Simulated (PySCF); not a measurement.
# CH₈BP: core binding energies at several levels of theory

How much do the core binding energies of CH₈BP (`C[BH2-][PH3+]`) depend on the level of theory, and what does each level cost?

The runs use PySCF 2.14.0, with density-fitted response routines of our own; the level of theory stands in each step. All values are computed, except where a source is named. Atoms count from 0, in the outputs and in this text.

**1. Starting geometry**

11 atoms, charge 0, multiplicity 1; geometry from: GFN2-xTB. The atoms were then displaced at random by about 0.01 Å, so the start is not that level's minimum.

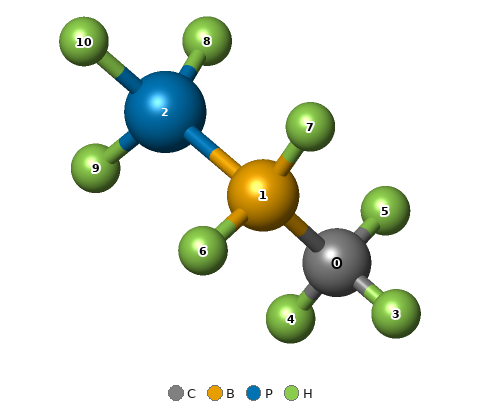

As it starts; carbon grey, boron amber, phosphorus blue, hydrogen green, atoms numbered; sticks join atoms by distance.

**2. Relaxing the molecule at PBE0-D3(BJ)/def2-SVP**

What the job is given:

```
{"job": {"xc": "PBE0", "basis": "def2-SVP", "d3": "d3bj", "grid": 1, "shake": 0.01, "kind": "geom"}, "charge": 0, "multiplicity": 1}
C     -1.313250     0.552220     0.036700
B     -0.386890    -0.701720     0.387980
P      1.348180    -0.165340    -0.235610
H     -2.326460     0.391210     0.336650
H     -1.021000     1.485380     0.527310
H     -1.365430     0.798860    -1.039110
H     -0.230900    -0.904050     1.558150
H     -0.610180    -1.685000    -0.230990
H      1.525230     0.177000    -1.542390
H      1.930820     0.990340     0.296630
H      2.487990    -0.964730    -0.110990
```

The run is started by

```bash
> OMP_NUM_THREADS=1 python probes_run.py task.json out
```

This one command runs all jobs of the session in turn.

Output:

```text
step   0  E = -408.72376015  max force = 0.028062
step   1  E = -408.72955115  max force = 0.005854
step   2  E = -408.72977044  max force = 0.001210
step   3  E = -408.72982379  max force = 0.000948
step   4  E = -408.72985610  max force = 0.001163
step   5  E = -408.72987212  max force = 0.000670
step   6  E = -408.72987517  max force = 0.000253
optimisation converged
```

Run time: 14 s. Hardware: 1 thread of Arm Neoverse V1, shared host; peak memory 0.36 GiB.

Relaxation path:

| step | energy from step 0 (eV) | largest force component (eV/Å) |
| --- | --- | --- |
| 0 | 0.0000 | 1.4430 |
| 1 | -0.1576 | 0.3010 |
| 2 | -0.1635 | 0.0622 |
| 3 | -0.1650 | 0.0487 |
| 4 | -0.1659 | 0.0598 |
| 5 | -0.1663 | 0.0345 |
| 6 | -0.1664 | 0.0130 |

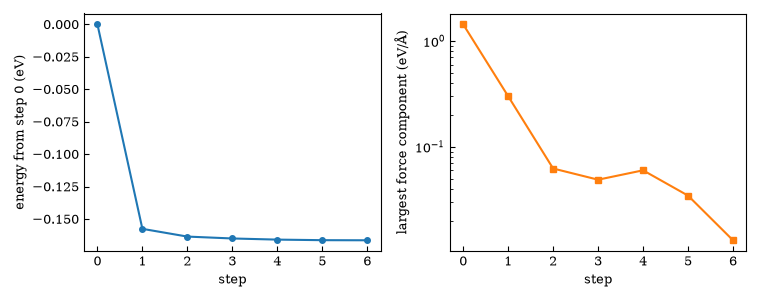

Energy and largest force along the relaxation.

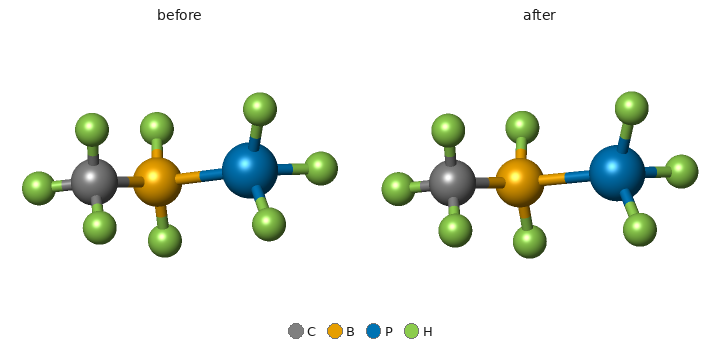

The geometry before (left) and after (right).

Distances of close pairs at the start and the end, largest changes first:

| bond | before (Å) | after (Å) | change (Å) |
| --- | --- | --- | --- |
| P2–H8 | 1.362 | 1.419 | +0.057 |
| B1–H7 | 1.183 | 1.228 | +0.045 |
| C0–H3 | 1.069 | 1.103 | +0.034 |
| B1–H6 | 1.198 | 1.228 | +0.030 |
| B1–P2 | 1.920 | 1.949 | +0.029 |
| P2–H9 | 1.399 | 1.419 | +0.020 |
| P2–H10 | 1.398 | 1.416 | +0.018 |
| C0–B1 | 1.598 | 1.613 | +0.015 |

The final coordinates are the input of the step that follows.

| at the end point | value |
| --- | --- |
| point group (found at 0.08 Å tolerance) | Cs |
| rotational constants (GHz, main isotopes) | 22.155, 4.509, 4.114 |
| dipole moment (D) | 3.97 |

**3. Core holes by ΔSCF: SCAN, X2C**

What the job is given:

```
{"job": {"kind": "xps"}, "charge": 0, "multiplicity": 1}
C     -1.408392     0.623617     0.027205
B     -0.402748    -0.596554     0.348054
P      1.408690    -0.147138    -0.212407
H     -2.417174     0.335448     0.366562
H     -1.158484     1.559488     0.554990
H     -1.496480     0.858067    -1.047034
H     -0.206926    -0.840340     1.535335
H     -0.577867    -1.627403    -0.295317
H      1.654521     0.142754    -1.579587
H      2.053617     0.972065     0.374926
H      2.396059    -1.137951     0.006026
```

Level: delta-SCF UKS SCAN, pcX-2 on the ionised atom, pcseg-1 elsewhere, spin-free X2C.

Output:

```text
ground state, core basis on atom 0 (C), 117 functions
  cycle   1  E = -409.73677382  |g| = 5.10e-01
  cycle   2  E = -409.60685364  |g| = 8.14e-01
  cycle   3  E = -409.82260280  |g| = 4.14e-02
  cycle   4  E = -409.82291290  |g| = 2.48e-02
  cycle   5  E = -409.82311572  |g| = 6.62e-03
  cycle   6  E = -409.82312738  |g| = 1.79e-03
  cycle   7  E = -409.82312743  |g| = 4.49e-04
  E(ground) = -409.84707695 Eh
hole in C 1s of atom 0
  cycle   1  E = -398.62694528  |g| = 1.50e+00
  cycle   2  E = -398.12757706  |g| = 1.69e+00
  cycle   3  E = -399.15804931  |g| = 2.89e-01
  cycle   4  E = -399.18960333  |g| = 4.97e-02
  cycle   5  E = -399.19044072  |g| = 1.82e-02
  cycle   6  E = -399.19060981  |g| = 7.07e-03
  cycle   7  E = -399.19064245  |g| = 2.18e-03
  cycle   8  E = -399.19064723  |g| = 8.34e-04
  cycle   9  E = -399.19064757  |g| = 3.50e-04
  E(ion) = -399.21329188 Eh   <S^2> = 0.7671   hole on atom = 1.000   binding energy = 289.360 eV
ground state, core basis on atom 1 (B), 117 functions
  cycle   1  E = -409.81644563  |g| = 4.98e-02
  cycle   2  E = -409.81629174  |g| = 3.29e-02
  cycle   3  E = -409.81652740  |g| = 1.79e-02
  cycle   4  E = -409.81662876  |g| = 1.90e-03
  cycle   5  E = -409.81662970  |g| = 4.14e-04
  E(ground) = -409.84173095 Eh
hole in B 1s of atom 1
  cycle   1  E = -402.26795298  |g| = 1.18e+00
  cycle   2  E = -401.65929229  |g| = 1.49e+00
  cycle   3  E = -402.65309683  |g| = 2.57e-01
  cycle   4  E = -402.68958433  |g| = 6.51e-02
  cycle   5  E = -402.69183827  |g| = 1.66e-02
  cycle   6  E = -402.69196879  |g| = 8.83e-03
  cycle   7  E = -402.69203054  |g| = 2.55e-03
  cycle   8  E = -402.69203647  |g| = 1.50e-03
  cycle   9  E = -402.69203869  |g| = 8.57e-04
  cycle  10  E = -402.69203935  |g| = 1.52e-04
  E(ion) = -402.71845049 Eh   <S^2> = 0.7742   hole on atom = 1.000   binding energy = 193.834 eV
ground state, core basis on atom 2 (P), 128 functions
  cycle   1  E = -409.93966052  |g| = 3.39e-01
  cycle   2  E = -409.93965130  |g| = 2.83e-02
  cycle   3  E = -409.93952769  |g| = 3.38e-02
  cycle   4  E = -409.93989891  |g| = 2.75e-03
  cycle   5  E = -409.93990038  |g| = 1.24e-03
  cycle   6  E = -409.93990046  |g| = 1.10e-04
  E(ground) = -409.93352199 Eh
hole in P 1s of atom 2
  cycle   1  E = -329.72550149  |g| = 4.72e+00
  cycle   2  E = -328.52164852  |g| = 2.65e+00
  cycle   3  E = -329.51532081  |g| = 1.38e+00
  cycle   4  E = -330.82072815  |g| = 2.82e-01
  cycle   5  E = -330.84989509  |g| = 1.50e-01
  cycle   6  E = -330.86228441  |g| = 4.40e-02
  cycle   7  E = -330.86338868  |g| = 1.10e-02
  cycle   8  E = -330.86347828  |g| = 2.55e-03
  cycle   9  E = -330.86348157  |g| = 1.20e-03
  cycle  10  E = -330.86348218  |g| = 2.63e-04
  E(ion) = -330.85792941 Eh   <S^2> = 0.7520   hole on atom = 1.000   binding energy = 2151.756 eV
hole in P 2p of atom 2
  cycle   1  E = -404.46290987  |g| = 1.39e+00
  cycle   2  E = -403.52527277  |g| = 1.68e+00
  cycle   3  E = -404.66650002  |g| = 4.91e-01
  cycle   4  E = -404.82864546  |g| = 1.70e-01
  cycle   5  E = -404.84200747  |g| = 7.43e-02
  cycle   6  E = -404.84519471  |g| = 1.42e-02
  cycle   7  E = -404.84530233  |g| = 6.13e-03
  cycle   8  E = -404.84532597  |g| = 1.73e-03
  cycle   9  E = -404.84532795  |g| = 6.39e-04
  cycle  10  E = -404.84532829  |g| = 2.56e-04
  E(ion) = -404.84853362 Eh   <S^2> = 0.7533   hole on atom = 1.002   binding energy = 138.370 eV
  2p3/2 = 138.152 eV   2p1/2 = 139.045 eV
```

Wall time 14 s (1 thread of Arm Neoverse V1, shared host); peak memory 0.44 GiB.

The holes in one table. −ε is the ground-state orbital energy:

| hole | stands for | environment | ΔSCF (eV; 2p as the shell's mean) | −ε (eV) | ⟨S²⟩ |
| --- | --- | --- | --- | --- | --- |
| C1s on C0 | C0 | methyl carbon bonded to B | 289.36 | 272.3 | 0.767 |
| B1s on B1 | B1 | boron bonded to C, P, 2 H | 193.83 | 178.5 | 0.774 |
| P1s on P2 | P2 | phosphorus bonded to B, 3 H | 2151.76 | 2094.2 | 0.752 |
| P2p on P2 | P2 | phosphorus bonded to B, 3 H | 138.45 | 127.2 | 0.753 |

With the spin-orbit splitting: P2 2p3/2 138.15, 2p1/2 139.05 eV. The table gives each 2p level as the mean over the whole 2p shell (two parts 2p3/2, one part 2p1/2), which differs a little from the single hole in the log.

**4. Core holes by ΔSCF: B3LYP, X2C**

Settings changed since step 3:

```diff
@@ -1,2 +1,2 @@
-{"job": {"kind": "xps"}, "charge": 0, "multiplicity": 1}
+{"job": {"kind": "xps", "xc": "B3LYP"}, "charge": 0, "multiplicity": 1}
 C     -1.408392     0.623617     0.027205
```

Method: delta-SCF UKS B3LYP, pcX-2 on the ionised atom, pcseg-1 elsewhere, spin-free X2C.

Output:

```text
ground state, core basis on atom 0 (C), 117 functions
  cycle   1  E = -409.80964074  |g| = 4.70e-01
  cycle   2  E = -409.74951543  |g| = 6.46e-01
  cycle   3  E = -409.88314543  |g| = 2.93e-02
  cycle   4  E = -409.88326920  |g| = 2.00e-02
  cycle   5  E = -409.88339681  |g| = 3.00e-03
  cycle   6  E = -409.88339950  |g| = 4.55e-04
  E(ground) = -409.88335429 Eh
hole in C 1s of atom 0
  cycle   1  E = -398.69035677  |g| = 1.51e+00
  cycle   2  E = -398.28793925  |g| = 1.65e+00
  cycle   3  E = -399.22377510  |g| = 2.38e-01
  cycle   4  E = -399.24631617  |g| = 2.98e-02
  cycle   5  E = -399.24673528  |g| = 7.01e-03
  cycle   6  E = -399.24676680  |g| = 2.34e-03
  cycle   7  E = -399.24677191  |g| = 9.25e-04
  cycle   8  E = -399.24677319  |g| = 3.97e-04
  E(ion) = -399.24666019 Eh   <S^2> = 0.7597   hole on atom = 1.000   binding energy = 289.439 eV
ground state, core basis on atom 1 (B), 117 functions
  cycle   1  E = -409.87830125  |g| = 3.22e-02
  cycle   2  E = -409.87830739  |g| = 8.37e-03
  cycle   3  E = -409.87831088  |g| = 7.14e-03
  cycle   4  E = -409.87832947  |g| = 4.86e-04
  E(ground) = -409.87789299 Eh
hole in B 1s of atom 1
  cycle   1  E = -402.31355565  |g| = 1.18e+00
  cycle   2  E = -401.88230254  |g| = 1.38e+00
  cycle   3  E = -402.71734464  |g| = 2.25e-01
  cycle   4  E = -402.74486295  |g| = 4.37e-02
  cycle   5  E = -402.74592736  |g| = 1.12e-02
  cycle   6  E = -402.74601133  |g| = 2.25e-03
  cycle   7  E = -402.74601574  |g| = 7.78e-04
  cycle   8  E = -402.74601704  |g| = 3.74e-04
  E(ion) = -402.74561074 Eh   <S^2> = 0.7597   hole on atom = 1.000   binding energy = 194.079 eV
ground state, core basis on atom 2 (P), 128 functions
  cycle   1  E = -409.98104124  |g| = 1.93e-01
  cycle   2  E = -409.98115329  |g| = 3.65e-02
  cycle   3  E = -409.98120031  |g| = 1.95e-02
  cycle   4  E = -409.98125453  |g| = 3.18e-03
  cycle   5  E = -409.98125864  |g| = 3.92e-04
  E(ground) = -409.98102078 Eh
hole in P 1s of atom 2
  cycle   1  E = -329.83594225  |g| = 4.76e+00
  cycle   2  E = -329.63557147  |g| = 2.33e+00
  cycle   3  E = -330.41645688  |g| = 9.51e-01
  cycle   4  E = -330.92614648  |g| = 2.62e-01
  cycle   5  E = -330.96121489  |g| = 1.07e-01
  cycle   6  E = -330.96704047  |g| = 1.74e-02
  cycle   7  E = -330.96722024  |g| = 3.65e-03
  cycle   8  E = -330.96722792  |g| = 9.00e-04
  cycle   9  E = -330.96722869  |g| = 3.77e-04
  E(ion) = -330.96703144 Eh   <S^2> = 0.7517   hole on atom = 1.000   binding energy = 2150.080 eV
hole in P 2p of atom 2
  cycle   1  E = -404.52823593  |g| = 1.37e+00
  cycle   2  E = -404.23118473  |g| = 1.31e+00
  cycle   3  E = -404.83342414  |g| = 3.08e-01
  cycle   4  E = -404.89398702  |g| = 1.06e-01
  cycle   5  E = -404.89962775  |g| = 4.34e-02
  cycle   6  E = -404.90065416  |g| = 4.68e-03
  cycle   7  E = -404.90066685  |g| = 1.56e-03
  cycle   8  E = -404.90066898  |g| = 5.28e-04
  cycle   9  E = -404.90066913  |g| = 1.52e-04
  E(ion) = -404.90044770 Eh   <S^2> = 0.7522   hole on atom = 1.002   binding energy = 138.249 eV
  2p3/2 = 138.022 eV   2p1/2 = 138.908 eV
```

It took 13 s on 1 thread of Arm Neoverse V1, shared host; peak memory 0.46 GiB.

The holes in one table. −ε is the ground-state orbital energy:

| hole | stands for | environment | ΔSCF (eV; 2p as the shell's mean) | −ε (eV) | ⟨S²⟩ |
| --- | --- | --- | --- | --- | --- |
| C1s on C0 | C0 | methyl carbon bonded to B | 289.44 | 275.7 | 0.760 |
| B1s on B1 | B1 | boron bonded to C, P, 2 H | 194.08 | 182.1 | 0.760 |
| P1s on P2 | P2 | phosphorus bonded to B, 3 H | 2150.08 | 2103.8 | 0.752 |
| P2p on P2 | P2 | phosphorus bonded to B, 3 H | 138.32 | 129.5 | 0.752 |

With the spin-orbit splitting: P2 2p3/2 138.02, 2p1/2 138.91 eV. The table gives each 2p level as the mean over the whole 2p shell (two parts 2p3/2, one part 2p1/2), which differs a little from the single hole in the log.

**5. X-ray photoelectron lines: PBE0, X2C**

Settings changed since step 4:

```diff
@@ -1,2 +1,2 @@
-{"job": {"kind": "xps", "xc": "B3LYP"}, "charge": 0, "multiplicity": 1}
+{"job": {"kind": "xps", "xc": "PBE0"}, "charge": 0, "multiplicity": 1}
 C     -1.408392     0.623617     0.027205
```

Method: delta-SCF UKS PBE0, pcX-2 on the ionised atom, pcseg-1 elsewhere, spin-free X2C.

Output:

```text
ground state, core basis on atom 0 (C), 117 functions
  cycle   1  E = -409.56275440  |g| = 4.33e-01
  cycle   2  E = -409.53231582  |g| = 5.41e-01
  cycle   3  E = -409.62641410  |g| = 2.53e-02
  cycle   4  E = -409.62652156  |g| = 1.61e-02
  cycle   5  E = -409.62660190  |g| = 2.36e-03
  cycle   6  E = -409.62660386  |g| = 3.63e-04
  E(ground) = -409.62654184 Eh
hole in C 1s of atom 0
  cycle   1  E = -398.45437109  |g| = 1.51e+00
  cycle   2  E = -398.17309020  |g| = 1.53e+00
  cycle   3  E = -398.98934492  |g| = 2.27e-01
  cycle   4  E = -399.01009708  |g| = 2.70e-02
  cycle   5  E = -399.01045614  |g| = 6.56e-03
  cycle   6  E = -399.01048677  |g| = 2.39e-03
  cycle   7  E = -399.01049454  |g| = 1.01e-03
  cycle   8  E = -399.01049531  |g| = 3.97e-04
  E(ion) = -399.01036745 Eh   <S^2> = 0.7628   hole on atom = 1.000   binding energy = 288.881 eV
ground state, core basis on atom 1 (B), 117 functions
  cycle   1  E = -409.62167215  |g| = 4.52e-02
  cycle   2  E = -409.62167770  |g| = 1.03e-02
  cycle   3  E = -409.62168521  |g| = 9.20e-03
  cycle   4  E = -409.62171052  |g| = 5.84e-04
  cycle   5  E = -409.62170987  |g| = 1.31e-04
  E(ground) = -409.62131057 Eh
hole in B 1s of atom 1
  cycle   1  E = -402.08374903  |g| = 1.18e+00
  cycle   2  E = -401.77154439  |g| = 1.27e+00
  cycle   3  E = -402.48735815  |g| = 2.18e-01
  cycle   4  E = -402.51338720  |g| = 3.73e-02
  cycle   5  E = -402.51417389  |g| = 9.23e-03
  cycle   6  E = -402.51423382  |g| = 2.28e-03
  cycle   7  E = -402.51424055  |g| = 8.77e-04
  cycle   8  E = -402.51424294  |g| = 2.63e-04
  E(ion) = -402.51387336 Eh   <S^2> = 0.7645   hole on atom = 1.000   binding energy = 193.403 eV
ground state, core basis on atom 2 (P), 128 functions
  cycle   1  E = -409.72408845  |g| = 2.42e-01
  cycle   2  E = -409.72416641  |g| = 2.62e-02
  cycle   3  E = -409.72418194  |g| = 1.60e-02
  cycle   4  E = -409.72422231  |g| = 2.95e-03
  cycle   5  E = -409.72422483  |g| = 4.41e-04
  E(ground) = -409.72402575 Eh
hole in P 1s of atom 2
  cycle   1  E = -329.60701322  |g| = 4.76e+00
  cycle   2  E = -329.72079674  |g| = 2.11e+00
  cycle   3  E = -330.37792157  |g| = 7.81e-01
  cycle   4  E = -330.71032110  |g| = 2.12e-01
  cycle   5  E = -330.73470673  |g| = 7.49e-02
  cycle   6  E = -330.73759826  |g| = 1.25e-02
  cycle   7  E = -330.73769172  |g| = 2.48e-03
  cycle   8  E = -330.73769477  |g| = 5.82e-04
  cycle   9  E = -330.73769600  |g| = 2.54e-04
  E(ion) = -330.73754242 Eh   <S^2> = 0.7518   hole on atom = 1.000   binding energy = 2149.332 eV
hole in P 2p of atom 2
  cycle   1  E = -404.28189800  |g| = 1.37e+00
  cycle   2  E = -404.13399037  |g| = 1.17e+00
  cycle   3  E = -404.60554088  |g| = 2.62e-01
  cycle   4  E = -404.64929564  |g| = 8.34e-02
  cycle   5  E = -404.65284619  |g| = 3.29e-02
  cycle   6  E = -404.65343597  |g| = 3.38e-03
  cycle   7  E = -404.65344282  |g| = 1.13e-03
  cycle   8  E = -404.65344356  |g| = 4.13e-04
  E(ion) = -404.65326286 Eh   <S^2> = 0.7525   hole on atom = 1.002   binding energy = 137.982 eV
  2p3/2 = 137.753 eV   2p1/2 = 138.636 eV
```

Run time: 12 s. Hardware: 1 thread of Arm Neoverse V1, shared host; peak memory 0.46 GiB.

Binding energies by hole, beside the orbital energy of the ground state; the difference holds orbital relaxation and, for a density functional, its self-interaction error:

| hole | stands for | environment | ΔSCF (eV; 2p as the shell's mean) | −ε (eV) | ⟨S²⟩ |
| --- | --- | --- | --- | --- | --- |
| C1s on C0 | C0 | methyl carbon bonded to B | 288.88 | 277.0 | 0.763 |
| B1s on B1 | B1 | boron bonded to C, P, 2 H | 193.40 | 183.0 | 0.764 |
| P1s on P2 | P2 | phosphorus bonded to B, 3 H | 2149.33 | 2107.9 | 0.752 |
| P2p on P2 | P2 | phosphorus bonded to B, 3 H | 138.05 | 130.4 | 0.753 |

With the spin-orbit splitting: P2 2p3/2 137.75, 2p1/2 138.64 eV. The table gives each 2p level as the mean over the whole 2p shell (two parts 2p3/2, one part 2p1/2), which differs a little from the single hole in the log.

**6. Core holes by ΔSCF: PBE, X2C**

Settings changed since step 5:

```diff
@@ -1,2 +1,2 @@
-{"job": {"kind": "xps", "xc": "PBE0"}, "charge": 0, "multiplicity": 1}
+{"job": {"kind": "xps", "xc": "PBE"}, "charge": 0, "multiplicity": 1}
 C     -1.408392     0.623617     0.027205
```

Method: delta-SCF UKS PBE, pcX-2 on the ionised atom, pcseg-1 elsewhere, spin-free X2C.

Output:

```text
ground state, core basis on atom 0 (C), 117 functions
  cycle   1  E = -409.46797437  |g| = 5.70e-01
  cycle   2  E = -409.16242297  |g| = 1.10e+00
  cycle   3  E = -409.57602154  |g| = 5.34e-02
  cycle   4  E = -409.57654492  |g| = 3.99e-02
  cycle   5  E = -409.57706632  |g| = 9.37e-03
  cycle   6  E = -409.57709398  |g| = 1.66e-03
  cycle   7  E = -409.57709464  |g| = 4.43e-04
  E(ground) = -409.57702302 Eh
hole in C 1s of atom 0
  cycle   1  E = -398.41472632  |g| = 1.52e+00
  cycle   2  E = -397.63622153  |g| = 1.91e+00
  cycle   3  E = -398.93281661  |g| = 3.06e-01
  cycle   4  E = -398.97041630  |g| = 6.20e-02
  cycle   5  E = -398.97222565  |g| = 2.06e-02
  cycle   6  E = -398.97249172  |g| = 4.62e-03
  cycle   7  E = -398.97250390  |g| = 1.51e-03
  cycle   8  E = -398.97250557  |g| = 3.10e-04
  E(ion) = -398.97234751 Eh   <S^2> = 0.7605   hole on atom = 1.000   binding energy = 288.568 eV
ground state, core basis on atom 1 (B), 117 functions
  cycle   1  E = -409.57191319  |g| = 5.58e-02
  cycle   2  E = -409.57189652  |g| = 1.32e-02
  cycle   3  E = -409.57187342  |g| = 1.58e-02
  cycle   4  E = -409.57195107  |g| = 9.53e-04
  cycle   5  E = -409.57195129  |g| = 2.58e-04
  E(ground) = -409.57143007 Eh
hole in B 1s of atom 1
  cycle   1  E = -402.04120100  |g| = 1.19e+00
  cycle   2  E = -401.18184982  |g| = 1.66e+00
  cycle   3  E = -402.42806071  |g| = 2.81e-01
  cycle   4  E = -402.47071166  |g| = 7.90e-02
  cycle   5  E = -402.47433979  |g| = 2.02e-02
  cycle   6  E = -402.47460863  |g| = 4.20e-03
  cycle   7  E = -402.47462027  |g| = 9.57e-04
  cycle   8  E = -402.47462038  |g| = 4.30e-04
  E(ion) = -402.47413270 Eh   <S^2> = 0.7626   hole on atom = 1.000   binding energy = 193.127 eV
ground state, core basis on atom 2 (P), 128 functions
  cycle   1  E = -409.67520823  |g| = 3.10e-01
  cycle   2  E = -409.67526330  |g| = 4.39e-02
  cycle   3  E = -409.67521006  |g| = 3.52e-02
  cycle   4  E = -409.67542147  |g| = 8.23e-03
  cycle   5  E = -409.67544287  |g| = 1.64e-03
  cycle   6  E = -409.67544313  |g| = 2.31e-04
  E(ground) = -409.67517002 Eh
hole in P 1s of atom 2
  cycle   1  E = -329.59855848  |g| = 4.79e+00
  cycle   2  E = -327.36834866  |g| = 3.06e+00
  cycle   3  E = -328.16170902  |g| = 1.91e+00
  cycle   4  E = -330.69324024  |g| = 2.81e-01
  cycle   5  E = -330.69500777  |g| = 2.68e-01
  cycle   6  E = -330.73727334  |g| = 4.71e-02
  cycle   7  E = -330.73868650  |g| = 1.33e-02
  cycle   8  E = -330.73877715  |g| = 4.86e-03
  cycle   9  E = -330.73879250  |g| = 1.11e-03
  cycle  10  E = -330.73879304  |g| = 1.95e-04
  E(ion) = -330.73858123 Eh   <S^2> = 0.7513   hole on atom = 1.000   binding energy = 2147.974 eV
hole in P 2p of atom 2
  cycle   1  E = -404.24696696  |g| = 1.38e+00
  cycle   2  E = -402.65247640  |g| = 2.01e+00
  cycle   3  E = -404.37400293  |g| = 5.81e-01
  cycle   4  E = -404.59057570  |g| = 2.36e-01
  cycle   5  E = -404.61477541  |g| = 1.08e-01
  cycle   6  E = -404.62186335  |g| = 1.86e-02
  cycle   7  E = -404.62207228  |g| = 6.87e-03
  cycle   8  E = -404.62210131  |g| = 1.92e-03
  cycle   9  E = -404.62210359  |g| = 3.89e-04
  E(ion) = -404.62185377 Eh   <S^2> = 0.7515   hole on atom = 1.002   binding energy = 137.508 eV
  2p3/2 = 137.285 eV   2p1/2 = 138.177 eV
```

It took 8.4 s on 1 thread of Arm Neoverse V1, shared host; peak memory 0.46 GiB.

Binding energies by hole, beside the orbital energy of the ground state; the difference holds orbital relaxation and, for a density functional, its self-interaction error:

| hole | stands for | environment | ΔSCF (eV; 2p as the shell's mean) | −ε (eV) | ⟨S²⟩ |
| --- | --- | --- | --- | --- | --- |
| C1s on C0 | C0 | methyl carbon bonded to B | 288.57 | 267.9 | 0.760 |
| B1s on B1 | B1 | boron bonded to C, P, 2 H | 193.13 | 175.5 | 0.763 |
| P1s on P2 | P2 | phosphorus bonded to B, 3 H | 2147.97 | 2082.8 | 0.751 |
| P2p on P2 | P2 | phosphorus bonded to B, 3 H | 137.58 | 124.3 | 0.752 |

With the spin-orbit splitting: P2 2p3/2 137.28, 2p1/2 138.18 eV. The table gives each 2p level as the mean over the whole 2p shell (two parts 2p3/2, one part 2p1/2), which differs a little from the single hole in the log.

[end of part 1 of 2]
